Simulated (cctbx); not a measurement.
# What bonding does to the structure factors of YPb₃

YPb₃ in the cubic space group Pm3̄m; a = 4.899 Å. Static structure factors of the conventional cell, from a PBE density from GPAW (a 450 eV cutoff and 5 × 5 × 5 k-points), are set against those of free spherical atoms at the same places. The cell and the atoms were relaxed with PBE first. The right panel gives the relative changes of the structure factors for X-rays and for electrons, without the weakest reflections.

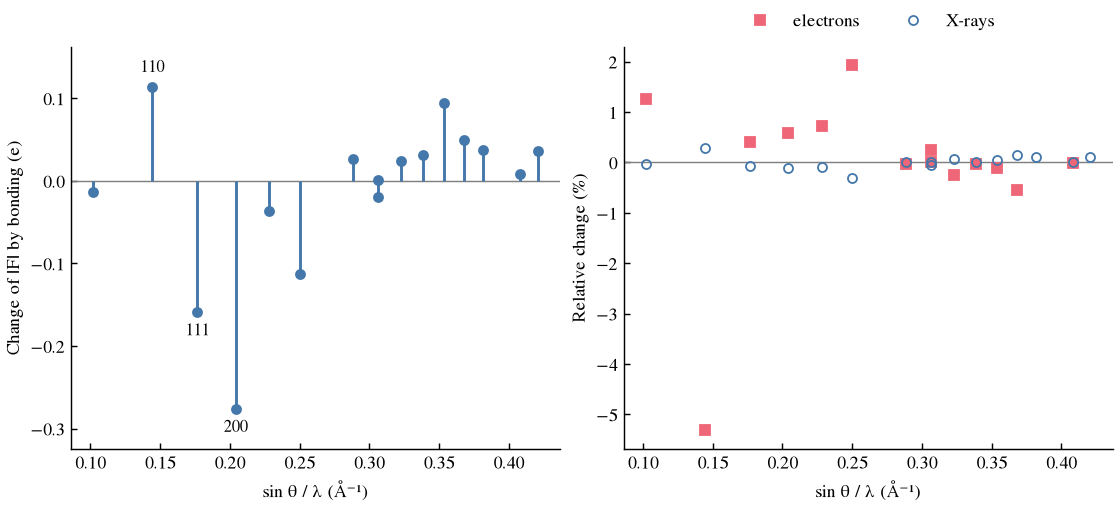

Among the reflections shown the largest change is on 200: |F| goes from 237.95 to 237.68 e, a change of −0.1 %. Past 0.29 Å⁻¹ no reflection shown changes by more than 0.10 e. The outer electrons, which bonding moves, are spread out in space, so they scatter to low angles; the compact cores rule the rest. Electrons feel the nuclei and the electrons together, and at low angles the two nearly cancel, so the same change of density weighs more: for electrons the structure factor of 110 changes by −5.3 %, for X-rays by 0.3 %.

| reflection | d (Å) | free atoms (e) | crystal (e) | change (e) |
| --- | --- | --- | --- | --- |
| 100 | 4.899 | 42.07 | 42.06 | −0.013 |
| 110 | 3.464 | 40.87 | 40.98 | 0.114 |
| 111 | 2.828 | 245.86 | 245.71 | −0.159 |
| 200 | 2.449 | 237.95 | 237.68 | −0.276 |
| 210 | 2.191 | 37.83 | 37.79 | −0.036 |
| 211 | 2.000 | 37.02 | 36.90 | −0.113 |
| 220 | 1.732 | 214.56 | 214.59 | 0.027 |
| 221 | 1.633 | 34.98 | 34.96 | −0.019 |

Whether YPb₃ takes this structure at room conditions isn't tested here.

Values given without a source come from calculations.

Measured cost of this study's runs, whether or not they are used above (YPb3), on shared hosts:

| program | run | level | atoms | k-mesh | cutoff | hardware | wall time |
| --- | --- | --- | --- | --- | --- | --- | --- |
| GPAW | SCF and density | PBE | 4 | 5×5×5 | 450 eV | 4 MPI ranks of Arm Neoverse N1 | 15 s |
| cctbx | structure factors | – | – | – | – | 1 thread of Arm Neoverse N1 | 0.41 s |

Each time is that of one step. Some steps read the files of earlier runs, which need not all be listed here.
